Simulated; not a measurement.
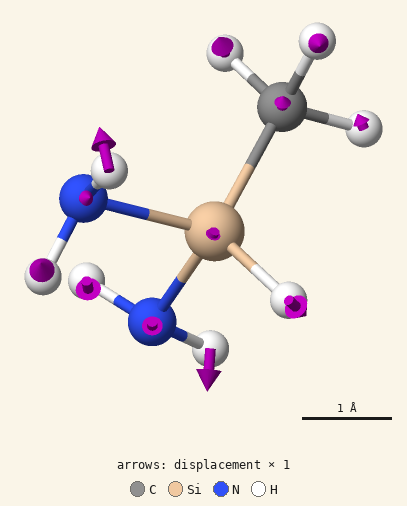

A relaxation of CH8N2Si (coarse preliminary run). The starting structure is drawn; purple arrows show the displacements, at their true length. The two geometries are superimposed by the best rigid fit.

A ball-and-stick model, seen from a free direction.

The start comes from a force field.

All numbers below come from RKS PBE-D4/def2-SVP. (force threshold 0.03 eV/Å; at most 200 steps)

**Which element moves most?**

Hydrogen: up to 0.56 Å, against 0.27 Å for nitrogen.

**Describe the change and its energy.**

The atom that moves furthest after the best rigid fit is an H atom (0.56 Å). By element the largest moves are H 0.56 Å, N 0.27 Å, C 0.18 Å, Si 0.14 Å. Some distances before and after: C–Si 1.770 → 1.891 Å, N–Si 1.650 → 1.742 Å, H–Si 1.428 → 1.517 Å, H–N 1.080 → 1.023 Å. Bond angles that change, for instance: Si–N–H 103.8° → 119.0°, Si–N–H 105.7° → 118.3°, N–Si–N 93.3° → 105.8°. The energy falls by 24.7 kcal/mol in 9 accepted moves (10 points after the start). The largest force component goes from 3.6 to 0.015 eV/Å. The line search rejected the trial step at point 3 of the run, counted from 0. The run took about 18 core-seconds on a shared host.
